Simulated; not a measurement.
GdCu2Si2: single-point calculation

The run: single-point calculation of GdCu2Si2 (I4/mmm, 5 atoms in the cell). Method and program: DFT, PBEsol, plane waves, PAW, spin-polarised.

The structure was built on a prototype by a generator; it need not be a known phase. Figures and captions count atoms from 1; the log counts them from 0 in places.

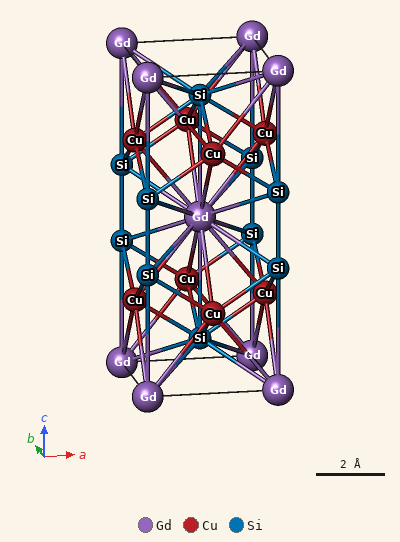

Figure 1. The structure as given in the input (ball-and-stick view of the cell 2 times as large as that of the calculation, set on its symmetry axes, seen slightly off an axis). An atom can appear more than once, as a periodic image.

## The input
```yaml
crystal:
  lattice:
    - [-1.9782824164, 1.9782824164, 4.9245888952]
    - [1.9782824164, -1.9782824164, 4.9245888952]
    - [1.9782824164, 1.9782824164, -4.9245888952]
  atoms:
    - { symbol: Gd, position: [0.0, 0.0, 0.0], spin: 7.65 }
    - { symbol: Cu, position: [0.75, 0.25, 0.5] }
    - { symbol: Cu, position: [0.25, 0.75, 0.5] }
    - { symbol: Si, position: [0.3807262747, 0.3807262747, 0.0] }
    - { symbol: Si, position: [0.6192737253, 0.6192737253, 0.0] }
basis:
  ecutwfc: 420
kpoints:
  mp_grid: { grid: [12, 12, 12] }
hamiltonian:
  xc: pbesol
scf:
  occupations: { method: fermi_dirac, width: 0.025 }
  lower_state_search: "off"
output:
  forces: true
  eigenvalues: true
  stress: true
magnetization:
  spin_polarized: true
```

Run on 8 threads of Arm Neoverse V1, 24 GiB of memory available, shared host.

Command:
```bash
dft run input.yaml --threads 8 --pin off --max-ram 14336MiB --backend cpu --events-out ev --progress --plain --runs-dir out
```

## Output
```
basis.fft_grid_basis auto: the FFT boxes are laid along the combinations [[1, 0, 1], [0, 1, 1], [0, 0, 1]] of the cell's own vectors, 3.957, 3.957 and 5.664 Å long. The dense box has 27×27×40 points. Along the cell's own vectors, as sized, it would have 40×40×40, 2.19 times as many. Of the 16 symmetry operations that the crystal satisfies within crystal.symmetry.tolerance (time reversal apart; of a slab, those that keep its plane) the dense box along the cell's own vectors carries 16, and the one as laid loses 12 of those. basis.fft_grid_basis: typed keeps the cell's own vectors: state it where this run's energies or levels are differenced outside the engine with another run's, or held beside a run that keeps those vectors.
Engine: dft, aarch64-unknown-linux-gnu
Pseudopotentials: kind: paw
Pseudopotential: Gd, paw, valence charge 18, recommended cutoff 420 eV (normal), Gd.paw
Pseudopotential: Cu, paw, valence charge 19, recommended cutoff 420 eV (normal), Cu.paw
Pseudopotential: Si, paw, valence charge 4, recommended cutoff 420 eV (normal), Si.paw
Functional definition: PBEsol
  exchange = pbesol_x
  correlation = pbesol_c
Crystal: 5 atoms, lattice volume = 77.092 Å³
Basis set: ecut = 420 eV, 1517 PW (Γ), FFT grids on a1+a3, a2+a3, a3, exchange–correlation on 54×54×80 points (8 copies of the dense FFT grid, shifted against one another)
Bands: 43, of which v1, the nominal top of the filled ones, is band 32 counted from 1 (31 counted from 0)
Symmetry: 16 space group operations
Space group: I4/mmm (ITA 139), of the structure as read, at distance tolerance 4.3e-5 Å
Magnetic group: BNS 139.531 (UNI 1191), of the structure as read, at distance tolerance 4.3e-5 Å
k-points: 163 of 1728
Non-local potential: Gd, projectors of the file, l = 0: 3, l = 1: 2, l = 2: 2, l = 3: 3
Non-local potential: Cu, projectors of the file, l = 0: 3, l = 1: 2, l = 2: 3, l = 3: 1
Non-local potential: Si, projectors of the file, l = 0: 2, l = 1: 2, l = 2: 2
PAW form: soft (Blöchl's): semilocal exchange-correlation on the pseudo side does not see the compensation charge
PAW frozen core: Gd, regenerated for the run's functional, and the local potential with it (the file was generated under x = pbe(κ = 0.804, μ = 0.2195149727645171), c = pbe(β = 0.06672455060314922))
PAW frozen core: Cu, regenerated for the run's functional, and the local potential with it (the file was generated under x = pbe(κ = 0.804, μ = 0.2195149727645171), c = pbe(β = 0.06672455060314922))
PAW frozen core: Si, regenerated for the run's functional, and the local potential with it (the file was generated under x = pbe(κ = 0.804, μ = 0.2195149727645171), c = pbe(β = 0.06672455060314922))
PAW one-centre angular grid: Gd, 590 points (default); XC on 64 Gauss nodes
PAW one-centre angular grid: Cu, 590 points (default); XC on 64 Gauss nodes
PAW one-centre angular grid: Si, 110 points (default); XC on 64 Gauss nodes
Initial density: superposition of atomic densities (chi_scale 0.1, normalization cell, long waves kept (reshape's long-wave potential 0.00 eV rms))
Starting moments: Σ|m| = 7.65 μB on 1 of 5 sites
Initial wavefunctions: pseudopotential atomic-orbital guess
Functional: x = pbesol(κ = 0.804, μ = 0.12345679012345678), c = pbesol(β = 0.046)
SCF iter   1: F=—  HF=-23686.985496 eV  |F-HF|=—  |Δ(HF+E_count)|=         —  Δρ=7.49e-1 (↑5.44e-1 ↓7.49e-1)  dr2=1.30e3  dr2_m=2.98e1  M=1.038 μB ∫|m|=1.198 μB  β_m=0.02  ethr=3.10e-3  ⟨swp⟩=6.6  Hψ=54155  notcnv=0
Mixer restart at iter 1: flushing history
preconditioner: auto → Kerker (q_TF=auto, 2.645 Å⁻¹)  [metal: Δε(μ)=0.001 eV  Ē_g=8.787 eV  σ=0.025 eV  W_gap=0.01  n_scr=32 (ndim 8)  ℏωp=28.7 eV  f_vac=0.000  D(μ)=6.86/eV (n_scr^D=78)]
spin=Collinear: Kerker preconditioning applied to the charge; magnetization (m = ρ↑ − ρ↓) channel mixes plain (no charge-response kernel on spin).
SCF iter   2: F=—  HF=-23662.584869 eV  |F-HF|=—  |Δ(HF+E_count)|=    2.44e1  Δρ=3.85e-1 (↑3.52e-1 ↓3.85e-1)  dr2=4.23e2  dr2_m=3.38e0  M=4.067 μB ∫|m|=4.183 μB  β_m=0.05  ethr=3.10e-3  ⟨swp⟩=3.4  Hψ=30515  notcnv=0  defer=903
Mixer restart at iter 2: flushing history
SCF iter   3: F=—  HF=-23655.004931 eV  |F-HF|=—  |Δ(HF+E_count)|=    7.58e0  Δρ=2.17e-1 (↑1.51e-1 ↓2.17e-1)  dr2=3.50e1  dr2_m=1.60e1  M=7.232 μB ∫|m|=7.479 μB  β_m=0.14  ethr=3.10e-3  ⟨swp⟩=3.7  Hψ=31663  notcnv=0  defer=797
Mixer restart at iter 3: flushing history
SCF iter   4: F=—  HF=-23653.684547 eV  |F-HF|=—  |Δ(HF+E_count)|=    1.32e0  Δρ=1.88e-1 (↑1.27e-1 ↓1.88e-1)  dr2=2.45e1  dr2_m=1.24e1  M=7.195 μB ∫|m|=7.449 μB  β_m=0.24  ethr=3.10e-3  ⟨swp⟩=2.4  Hψ=19896  notcnv=0  defer=1032
Mixer restart at iter 4: flushing history
SCF iter   5: F=—  HF=-23652.147083 eV  |F-HF|=—  |Δ(HF+E_count)|=    1.54e0  Δρ=1.49e-1 (↑9.66e-2 ↓1.49e-1)  dr2=1.47e1  dr2_m=7.95e0  M=7.155 μB ∫|m|=7.396 μB  β_m=0.41  ethr=3.10e-3  ⟨swp⟩=2.6  Hψ=20570  notcnv=0  defer=1065
Mixer restart at iter 5: flushing history
SCF iter   6: F=—  HF=-23650.525410 eV  |F-HF|=—  |Δ(HF+E_count)|=    1.62e0  Δρ=9.68e-2 (↑5.85e-2 ↓9.68e-2)  dr2=7.03e0  dr2_m=3.24e0  M=7.065 μB ∫|m|=7.304 μB  β_m=0.80  ethr=3.10e-3  ⟨swp⟩=2.5  Hψ=27142  notcnv=0  defer=1173
Mixer restart at iter 6: flushing history
SCF iter   7: F=—  HF=-23649.320858 eV  |F-HF|=—  |Δ(HF+E_count)|=    1.20e0  Δρ=3.16e-2 (↑2.06e-2 ↓3.16e-2)  dr2=2.73e0  dr2_m=1.71e-1  M=6.899 μB ∫|m|=7.110 μB  β_m=0.30  ethr=3.10e-3  ⟨swp⟩=2.7  Hψ=24973  notcnv=0  defer=1213
Mixer restart at iter 7: flushing history
spin-set hold released at iteration 7 (site moments contracting): the magnetisation degrees of freedom join the quasi-Newton model from the next iteration; the mixer history was flushed
SCF iter   8: F=—  HF=-23650.499348 eV  |F-HF|=—  |Δ(HF+E_count)|=    1.18e0  Δρ=2.46e-2 (↑1.45e-2 ↓2.46e-2)  dr2=1.36e0  dr2_m=1.20e-1  M=6.936 μB ∫|m|=7.140 μB  β_m=0.65  ethr=3.10e-3  ⟨swp⟩=2.3  Hψ=19685  notcnv=0  defer=975
SCF iter   9: F=—  HF=-23651.837787 eV  |F-HF|=—  |Δ(HF+E_count)|=    1.34e0  Δρ=5.91e-3 (↑5.91e-3 ↓5.68e-3)  dr2=6.79e-2  dr2_m=1.53e-4  M=6.969 μB ∫|m|=7.147 μB  β_m=0.82  ethr=2.13e-3  ⟨swp⟩=2.9  Hψ=24952  notcnv=0  defer=938
SCF iter  10: F=—  HF=-23651.855979 eV  |F-HF|=—  |Δ(HF+E_count)|=   1.82e-2  Δρ=7.81e-3 (↑6.56e-3 ↓7.81e-3)  dr2=1.31e-1  dr2_m=9.88e-4  M=6.988 μB ∫|m|=7.165 μB  β_m=0.82  ethr=1.06e-4  ⟨swp⟩=3.5  Hψ=29306  notcnv=0  defer=1112
SCF iter  11: F=—  HF=-23651.820049 eV  |F-HF|=—  |Δ(HF+E_count)|=   3.59e-2  Δρ=3.14e-3 (↑3.04e-3 ↓3.14e-3)  dr2=1.97e-2  dr2_m=1.98e-4  M=6.967 μB ∫|m|=7.138 μB  β_m=0.71  ethr=1.06e-4  ⟨swp⟩=3.3  Hψ=25870  notcnv=0  defer=1112
SCF iter  12: F=—  HF=-23651.819107 eV  |F-HF|=—  |Δ(HF+E_count)|=   9.42e-4  Δρ=1.74e-3 (↑1.74e-3 ↓1.64e-3)  dr2=6.15e-3  dr2_m=8.02e-6  M=6.964 μB ∫|m|=7.133 μB  β_m=0.55  ethr=3.08e-5  ⟨swp⟩=2.4  Hψ=25419  notcnv=0  defer=1182
SCF iter  13: F=—  HF=-23651.817048 eV  |F-HF|=—  |Δ(HF+E_count)|=   2.06e-3  Δρ=5.03e-4 (↑4.81e-4 ↓5.03e-4)  dr2=1.04e-3  dr2_m=1.63e-6  M=6.966 μB ∫|m|=7.136 μB  β_m=0.78  ethr=9.60e-6  ⟨swp⟩=2.4  Hψ=22023  notcnv=0  defer=1203
SCF iter  14: F=—  HF=-23651.817028 eV  |F-HF|=—  |Δ(HF+E_count)|=   2.02e-5  Δρ=2.08e-4 (↑1.85e-4 ↓2.08e-4)  dr2=2.33e-4  dr2_m=3.37e-7  M=6.967 μB ∫|m|=7.137 μB  β_m=0.83  ethr=1.63e-6  ⟨swp⟩=2.4  Hψ=19312  notcnv=0  defer=1203
SCF iter  15: F=—  HF=-23651.816964 eV  |F-HF|=—  |Δ(HF+E_count)|=   6.38e-5  Δρ=4.11e-5 (↑4.11e-5 ↓3.42e-5)  dr2=7.07e-6  dr2_m=6.59e-8  M=6.967 μB ∫|m|=7.137 μB  β_m=0.88  ethr=3.65e-7  ⟨swp⟩=2.0  Hψ=19613  notcnv=0  defer=1203
SCF iter  16: F=—  HF=-23651.816965 eV  |F-HF|=—  |Δ(HF+E_count)|=   7.29e-7  Δρ=1.74e-5 (↑1.00e-5 ↓1.74e-5)  dr2=3.99e-7  dr2_m=3.24e-8  M=6.967 μB ∫|m|=7.137 μB  β_m=0.94  ethr=1.10e-8  ⟨swp⟩=2.0  Hψ=20637  notcnv=0  defer=1203
iter 17 met the thresholds in force, and the SCF goes on: an eigenvalue changes by 0.90 meV, over its tolerance of 0.50 meV (output.eigenvalues, Limitations)
SCF iter  17: F=-23651.816965 eV  HF=-23651.816965 eV  |F-HF|=1.60e-9  |Δ(HF+E_count)|=   8.78e-9  Δρ=5.82e-6 (↑5.82e-6 ↓5.44e-6)  dr2=6.19e-8  dr2_m=1.04e-9  M=6.967 μB ∫|m|=7.137 μB  β_m=0.93  ethr=1.56e-10  ⟨swp⟩=11.5  Hψ=68019  notcnv=0
SCF iter  18: F=-23651.816965 eV  HF=-23651.816965 eV  |F-HF|=1.11e-9  |Δ(HF+E_count)|=   2.15e-8  Δρ=1.80e-6 (↑1.06e-6 ↓1.80e-6)  dr2=3.64e-9  dr2_m=4.56e-10  M=6.967 μB ∫|m|=7.137 μB  ethr=9.67e-11  ⟨swp⟩=2.2  Hψ=42475  notcnv=0
SCF 1 converged in 18 iterations: F = -23651.816965 eV  dr2 = 3.64e-9
  greatest PAW one-centre occupation: 1.000 electrons in one spin orbital (limit 2), on the Cu atom at site 2 (counted from 0), in its partial waves of l = 0
```

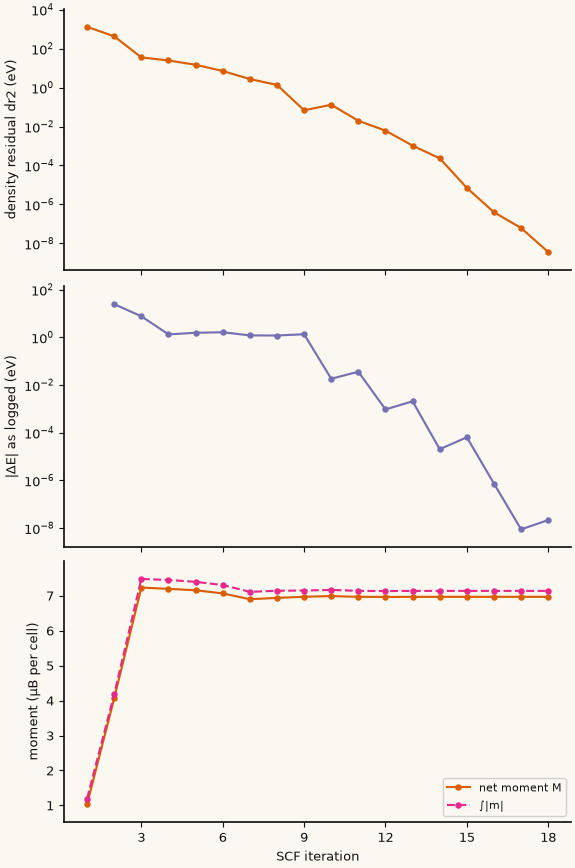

Figure 2. Convergence of the self-consistent field: density residual dr2, size of the energy change and magnetic moment against the SCF iteration. The residual falls almost steadily, with no more than small rises. The net moment goes from 1.0 to 7.0 μB per cell.

```
SCF converged after 18 iterations
an eigenvalue changed by more than its tolerance at an iteration that met the thresholds in force, so the SCF went on 1 time: the last check found none over its tolerance
Magnetization: 6.9671 μB (35.4836 up, 28.5164 down)
Absolute magnetization: 7.1428 μB (∫|ρ↑−ρ↓|, with the PAW one-centre terms)
Spin contamination: 0.0590 ħ² per cell (⟨S²⟩ above its minimum at these occupations)
Per-site moments (μB) at R_I (Å): [(6.950371335405074, 1.2516663757843605), (-0.008426380506583554, 0.973655273659662), (-0.00842638050658399, 0.973655273659662), (-0.019518279966488014, 0.9691672041175006), (-0.019518279966487705, 0.9691672041175006)]
Free energy (F): -23651.816965 eV
Harris-Foulkes:  -23651.816965 eV  (|F-HF|=1.11e-9)
Internal energy: -23651.814987 eV  (E = F + TS)
E sigma→0 (E₀):  -23651.815976 eV
Entropy (-TS):   -0.001978 eV (-0.396 meV/atom)
Fermi energy:    14.321920 eV
--- Per-component energies (eV) ---
  E_band       = -761.492182
  E_kinetic    = 1091.016136
  E_local      = -12395.629450  (includes V_loc(G=0)·N_el)
  E_nonlocal   = 1117.918182
  E_hartree    = 5503.403025
  E_xc         = -524.885051
  E_vxc        = -584.566002  (∫ρ·V_xc dr)
  E_paw        = -10590.478046  (= ΣΔE_a)
  E_vpaw       = -997.030698  (= ΣTr[D̂ρ^β])
  E_aug_tail   = 0.000608  (compensation charges beyond the density's cutoff)
  E_ewald      = -7854.297088
  E_core_change = 1.136697  (= ΣΔE_core)
  E_smearing   = -0.001978  (= −TS)
  E_closure    = -0.000000  (closes the sum)
  Σ components = -23651.816965   (vs F -23651.816965, Δ=0.00e0)
--- Forces (eV/Å), atoms counted from 1 ---
  atom   1  Gd    -0.00000000     0.00000000     0.00000000
  atom   2  Cu     0.00000000     0.00000000     0.00000000
  atom   3  Cu     0.00000000     0.00000000     0.00000000
  atom   4  Si     0.00000000     0.00000000    -0.00312256
  atom   5  Si     0.00000000    -0.00000000     0.00312256
  max |Σ_I F_I| component: 2.43e-17 eV/Å
--- Stress (GPa, compression-positive) ---
       -0.005818      -0.000000       0.000000
       -0.000000      -0.005818      -0.000000
        0.000000       0.000000       0.018176
  P = ⅓ Tr σ = 0.0022 GPa (0.022 kbar)
--- Band table (eV; the first three rows and the last of 326) ---
  k-point 0 ↑: bands = ["-98.8357", "-98.8333", "-56.3630", "-56.3597", "-56.3486", "-56.3486", "-56.3310", "-56.3310", "-30.2958", "-7.8016", "-7.7035", "-7.7035", "2.9986", "7.2796", "7.9745", "9.6902", "9.6902", "9.9039", "10.0306", "10.1111", "10.1111", "10.1427", "10.1519", "10.2906", "10.2906", "10.7372", "10.7372", "10.7591", "10.9745", "11.1215", "11.1588", "11.6133", "12.3713", "12.3713", "13.2169", "15.3412", "15.3412", "16.8590", "16.8607", "18.1414", "18.5055", "18.7192", "19.6889"]
  k-point 1 ↑: bands = ["-98.8356", "-98.8334", "-56.3628", "-56.3599", "-56.3488", "-56.3474", "-56.3323", "-56.3309", "-30.2949", "-7.7985", "-7.7187", "-7.7146", "3.1385", "7.2531", "8.0839", "9.5977", "9.7280", "9.9352", "10.0169", "10.1089", "10.1140", "10.1347", "10.1487", "10.2786", "10.2844", "10.4790", "10.7081", "10.9291", "11.0415", "11.1223", "11.1365", "11.3442", "12.3209", "12.4370", "13.0532", "14.4321", "15.7276", "17.3717", "17.4443", "17.7247", "18.5455", "19.4169", "19.6978"]
  k-point 2 ↑: bands = ["-98.8354", "-98.8336", "-56.3625", "-56.3601", "-56.3491", "-56.3439", "-56.3358", "-56.3306", "-30.2924", "-7.7903", "-7.7572", "-7.7450", "3.5269", "7.1965", "8.3309", "9.3877", "9.8373", "9.9225", "9.9984", "10.0746", "10.1104", "10.1212", "10.1616", "10.2665", "10.2687", "10.3573", "10.4146", "10.8420", "11.0080", "11.0283", "11.1313", "11.2222", "12.2591", "12.5363", "12.7605", "13.4157", "16.6345", "17.3428", "17.7635", "18.3641", "18.7292", "19.8496", "19.9280"]
  k-point 162 ↓: bands = ["-98.8408", "-98.8385", "-56.3638", "-56.3606", "-56.3560", "-56.3560", "-56.3384", "-56.3384", "-27.2597", "-5.6668", "-5.4913", "-5.4913", "4.4432", "4.6435", "9.0075", "9.7470", "9.7470", "9.9146", "10.2304", "10.5235", "10.6216", "10.6216", "11.1541", "11.6071", "12.6280", "12.6280", "13.7414", "13.8638", "15.0711", "15.0997", "15.1390", "15.1390", "15.2759", "15.5019", "15.5019", "16.5431", "16.5431", "16.7717", "17.5218", "17.6748", "19.0617", "19.2253", "19.2253"]
```

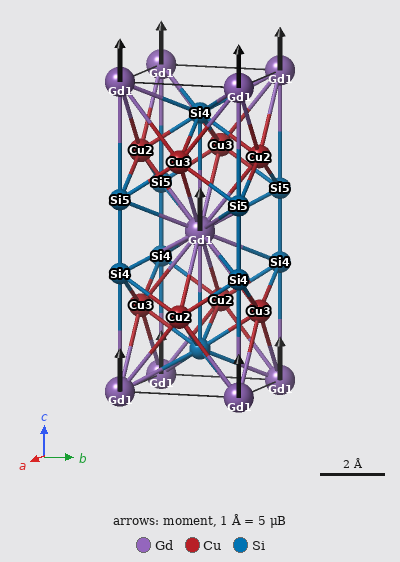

Figure 3. Magnetic moments of the sites as black arrows (ball-and-stick view of the cell 2 times as large as that of the calculation, set on its symmetry axes, seen slightly off an axis; atoms are numbered from 1 in the order of the input); small moments hardly show. The run is collinear, so the axis drawn is arbitrary. Site moments: Gd1 (6.95 μB). They are counted near the atoms and needn't add up to the moment of the cell.

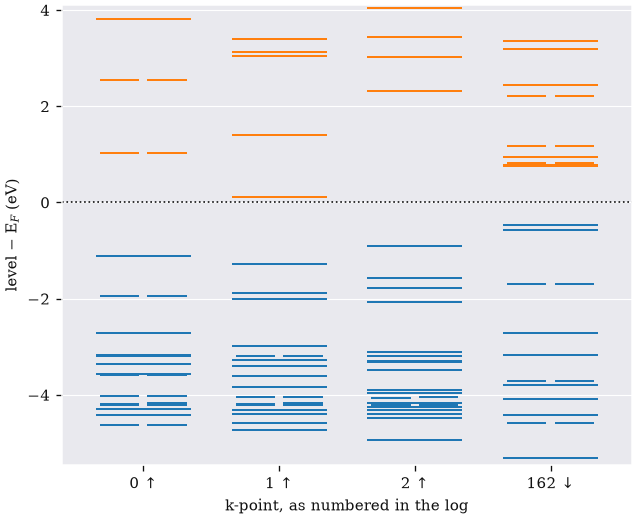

Figure 4. Kohn–Sham levels near the Fermi level (dotted) at the few k-points that the log prints; levels within 0.02 eV of each other stand side by side. The system is metallic on the full mesh.

## Summary

```json
{"quantity": "outcome", "value": "converged"}
{"quantity": "space group (tolerance 0.01 Å)", "value": "I4/mmm (139)"}
{"quantity": "electrons treated", "value": "64"}
{"quantity": "free energy", "value": "−23651.8170 eV"}
{"quantity": "Fermi energy", "value": "14.322 eV"}
{"quantity": "gap on the k-point mesh", "value": "none (metallic)"}
{"quantity": "net moment of the cell", "value": "6.97 μB"}
{"quantity": "integrated absolute moment", "value": "7.14 μB"}
{"quantity": "pressure", "value": "0.00 GPa"}
{"quantity": "largest force (length of the vector)", "value": "0.003 eV/Å"}
{"quantity": "wall time", "value": "20 s (CPU time 2.5 min)"}
{"quantity": "peak memory", "value": "1 GiB"}
```

Settings chosen away from the usual ones: scf.occupations.method set to fermi_dirac (from gaussian); scf.occupations.width set to 0.025 (from 0.05).
